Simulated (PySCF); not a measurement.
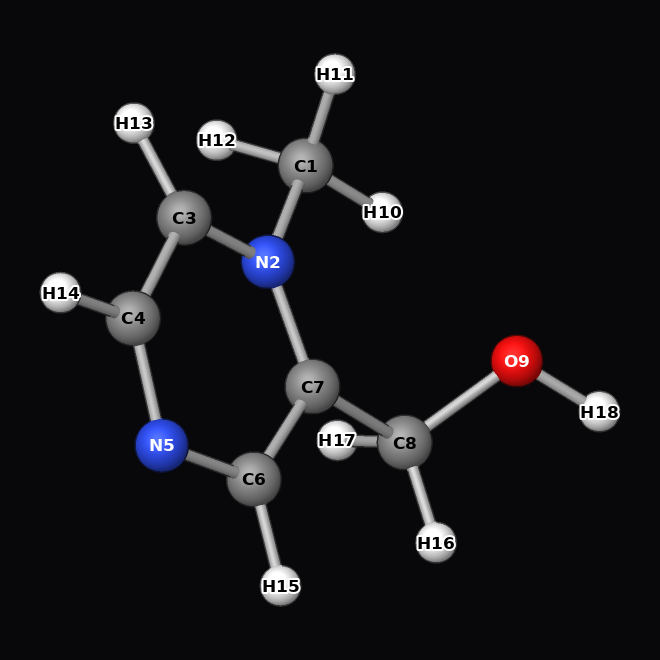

The questions are on isotropic NMR shieldings of the H atoms. Charge +1, singlet. Geometry: a frame of a GFN2-xTB molecular-dynamics simulation, not a minimum. Level of theory: GIAO PBE0/pcSseg-1 NMR shielding, non-relativistic, gas phase (PySCF 2.14.0).

Give the isotropic NMR shieldings of the H atoms atom by atom.

```
atom  σ (ppm)
 H10    25.15
 H11    28.03
 H12    26.69
 H13    22.71
 H14    21.57
 H15    21.43
 H16    26.02
 H17    25.82
 H18    27.60
```

Timing: the PBE0/pcSseg-1 NMR shielding run behind this (18 atoms in its input) took 27 s of wall time on one thread of Arm Neoverse V1, with a peak memory of 0.93 GiB. The host was shared with other jobs.
